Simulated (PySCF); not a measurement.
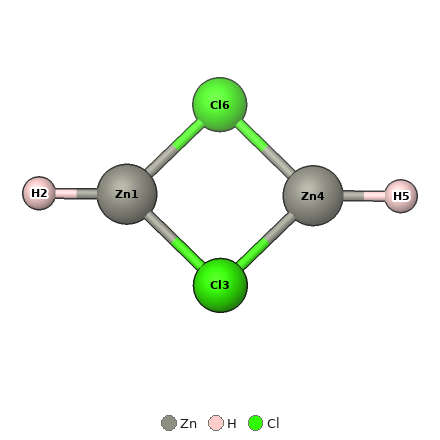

Zn₂H₂Cl₂, singlet. Vertical core-electron binding energies by ΔSCF (SCAN, pcX-2 on the ionised atom (unc-x2c-TZVPall on a metal), pcseg-1 elsewhere, spin-free X2C; PySCF, at a PBE0-D3(BJ)/def2-SVP geometry (no frequency check)), gas phase, against the vacuum level. One atom of each kind was ionised; within a panel, areas follow the number of like atoms and 2j + 1 (2p levels are split by first-order spin-orbit coupling, an approximation), each panel is scaled alone, Gaussians of 0.6 eV full width. Only the regions named are shown.

### Predict the Zn 2p, Cl 2p and Cl 1s photoelectron lines.

```
   level     atoms  binding energy (eV)
Zn 2p1/2  Zn1, Zn4               1051.7
Zn 2p3/2  Zn1, Zn4               1027.5
Cl 2p1/2  Cl3, Cl6                207.6
Cl 2p3/2  Cl3, Cl6                205.9
   Cl 1s  Cl3, Cl6               2828.6
```

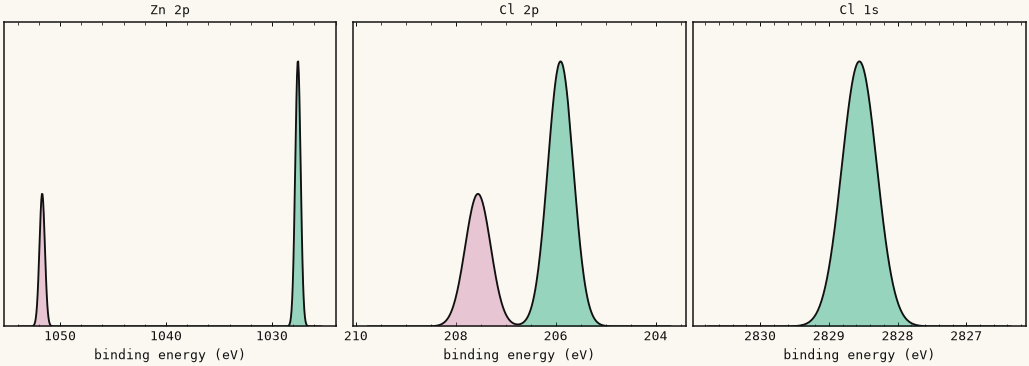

Caveats: metal 2p levels are good to about 1 eV.

Timing: the PySCF run behind this (6 atoms in its input) took 18 s of wall time on one thread of Intel Xeon Platinum 8259CL, with a peak memory of 0.46 GiB. The host was shared with other jobs, which can slow a run.
